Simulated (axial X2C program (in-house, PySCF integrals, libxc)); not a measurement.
Relativistic diatomic calculation for TlAs

- system: TlAs, single determinant with Ω = 2 (not the lowest found). The distance is the PBE0 minimum at charge 0.
- method: expectation values, HF and Kohn-Sham, two-component X2C with atomic mean-field Coulomb and Gaunt terms, Tl dyall-cv3z, As dyall-cv3z (cores contracted) (axial X2C program (in-house, PySCF integrals, libxc))

**Output**
```
two-component X2C + atomic mean field  PBE0
basis functions 265  fitting functions 1457  grid points 5804
iter        total energy     max residual
   1     -22514.052697387     8.46e-05
   2     -22514.052697391     2.42e-05
   3     -22514.052697397     3.85e-05
   4     -22514.052697400     2.46e-05
   5     -22514.052697400     4.07e-06
converged
one-electron -31862.14848636  Coulomb 9332.50962136  exact exchange -115.80217871  xc functional -354.74060222  nuclear repulsion 506.26008761  atomic mean-field constant -20.13113908
```

**Expectation values by level of theory**

```
                                             quantity   PBE0      HF  PBE50   BP86  B3LYP
effective field for an electron dipole moment (GV/cm)  −60.3   −75.6  −71.8  −50.1  −54.8
           field gradient at the first nucleus (a.u.)  −2.91  −0.654  −3.46  −2.38  −2.83
          field gradient at the second nucleus (a.u.)   2.59    1.45   2.70   2.49   2.63
                           A∥/gI, first nucleus (MHz)    741    1190    672    781    728
                          A∥/gI, second nucleus (MHz)    224    67.1    208    282    285
```

Each column comes from one determinant with 2 or more unpaired spinors, which can mix states, in a basis with contracted cores. The levels disagree widely: A∥/gI at the second nucleus runs from 67.1 to 285 MHz and the field gradient at the first nucleus runs from −3.46 to −0.654 a.u. They may not all have settled in the same state, and these values aren't reliable properties of the molecule.

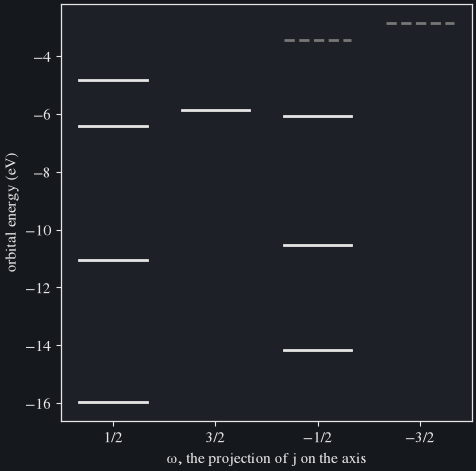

Figure 1. Orbital energies (PBE0) near the frontier at 2.79 Å, filled (solid) and empty (dashed). The highest filled spinor (1/2; 67 % As p, 30 % Tl p) lies at −4.83 eV, the lowest empty one (−1/2; 51 % As p, 42 % Tl p) at −3.44 eV.

**Input**
```
{"zs": [81, 33], "q": 0, "bas": ["dyall-cv3z", "dyall-cv3z"], "r0": 2.65, "levels": ["PBE0", "HF", "PBE50", "BP86", "B3LYP"], "nst": 3}
```

The line is the task of a batch: nuclear charges, charge, bases, the levels to run, a first guess of the distance and further settings. This report covers the levels named above. The log is that of the reference distance, started from orbitals converged before.

The run was one of a batch that the task file lists, launched with:
```bash
python <driver script> task.json out
```

**Key numbers**

```tsv
quantity	value
outcome	converged; the levels of theory disagree widely
hardware	1 thread of Arm Neoverse V1, 24 GiB of memory available, shared host
wall time	12 s
peak memory	0.63 GiB
```
